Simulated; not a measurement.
# C3H3NO2 (SMILES N#CCC(=O)O): what the fields show

Input

```
crystal:
  periodic: [false, false, false]
  atoms:
    - {symbol: C, position_ang: [1.185717, 2.999916, 0.092478]}
    - {symbol: C, position_ang: [0.117900, 2.019716, 0.255787]}
    - {symbol: C, position_ang: [-0.517926, 1.585897, -1.060724]}
    - {symbol: "N", position_ang: [2.036752, 3.777590, -0.004568]}
    - {symbol: O, position_ang: [-0.214253, 1.974701, -2.153276]}
    - {symbol: O, position_ang: [-1.487588, 0.686714, -0.817768]}
    - {symbol: H, position_ang: [0.503081, 1.123275, 0.769527]}
    - {symbol: H, position_ang: [-0.672594, 2.426981, 0.907843]}
    - {symbol: H, position_ang: [-1.868403, 0.434116, -1.676697]}
basis:
  gaussian:
    orbitals: def2-TZVPD
hamiltonian:
  xc: pbe0
output:
  forces: true
  orbitals: {seedname: orbitals}
```

Launched as:

```sh
dft run input.yaml --threads 2 --pin off --max-ram 4350MiB --events-out events.jsonl --progress --plain --runs-dir runs
```

Geometry: B3LYP-D3(BJ)/def2-SVP.

The calculation used isolated molecule in a Gaussian basis; Kohn-Sham density functional theory, functional PBE0.

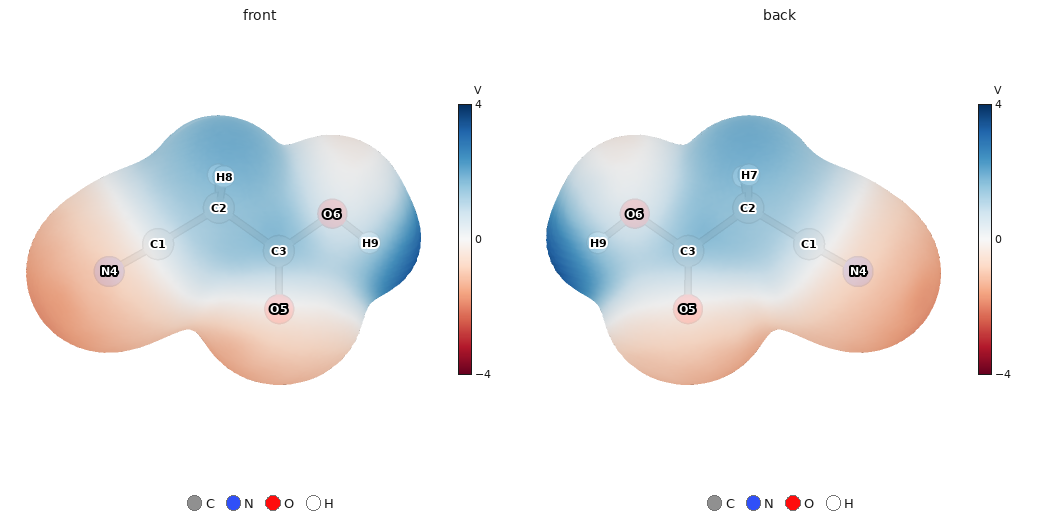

Figure 1. The electrostatic potential painted on the density surface at 0.002 e/bohr³, seen from the front and from behind; the colour scale runs from red (negative) to blue (positive).

Where is the surface potential most negative and most positive?

Answer. The most negative region (about −1.8 V) lies over N4, the most positive (about +3.3 V) over H9. N4 is a likely acceptor of a hydrogen bond.

What dipole moment does the calculation give?

Answer. Its dipole moment is 5.01 D.

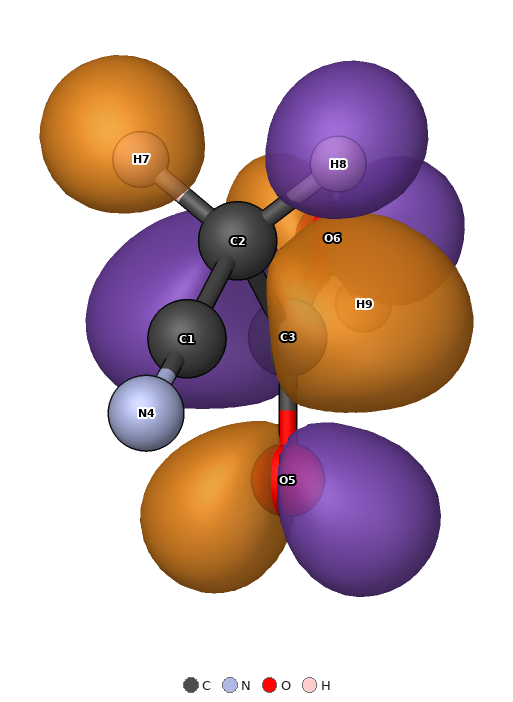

Figure 2. One frontier orbital at ±0.1 Å⁻³ᐟ² (orange and purple are the two phases), seen at an oblique angle.

Which orbital is it: HOMO or LUMO?

Answer. The LUMO, at −0.70 eV. It lies mainly on C3 (about 40 %), O5 (about 25 %), O6 (about 10 %) and C2 (about 10 %); π-antibonding (π*) across C3–O5.

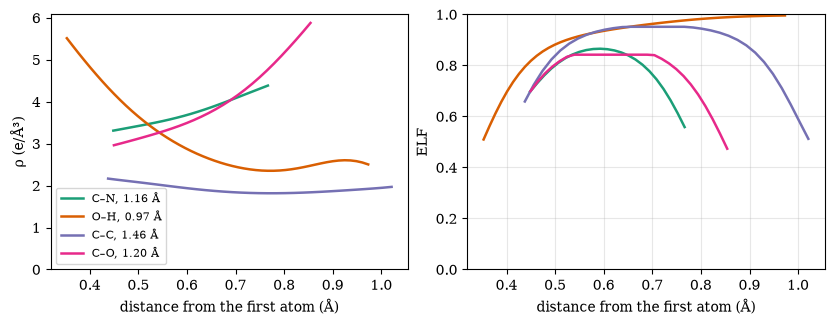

Figure 3. Total electron density and electron localisation function along straight lines between neighbouring atoms. The curves leave out the atomic cores.

Compare the contacts.

Answer. C–N (1.16 Å): the density is about 3.6 e/Å³ at the midpoint; the ELF peaks at about 0.85 between the atoms: a short, multiple covalent bond.
O–H (0.97 Å): ρ at the midpoint is about 3.8 e/Å³; the ELF climbs to about 1 towards the hydrogen, as it does in any bond to H: an ordinary covalent bond to hydrogen.
C–C (1.46 Å): the density is about 1.8 e/Å³ at the midpoint; the ELF peaks at about 0.95 between the atoms; a covalent bond.
C–O (1.20 Å): ρ is about 3.5 e/Å³ halfway; the ELF peaks at about 0.85 between the atoms; a multiple bond.

Timing: the run behind this (9 atoms in its input) took 6.9 s of wall time on 2 threads of Arm Neoverse V2. The host was shared, so the time is rough. The program was a development build.
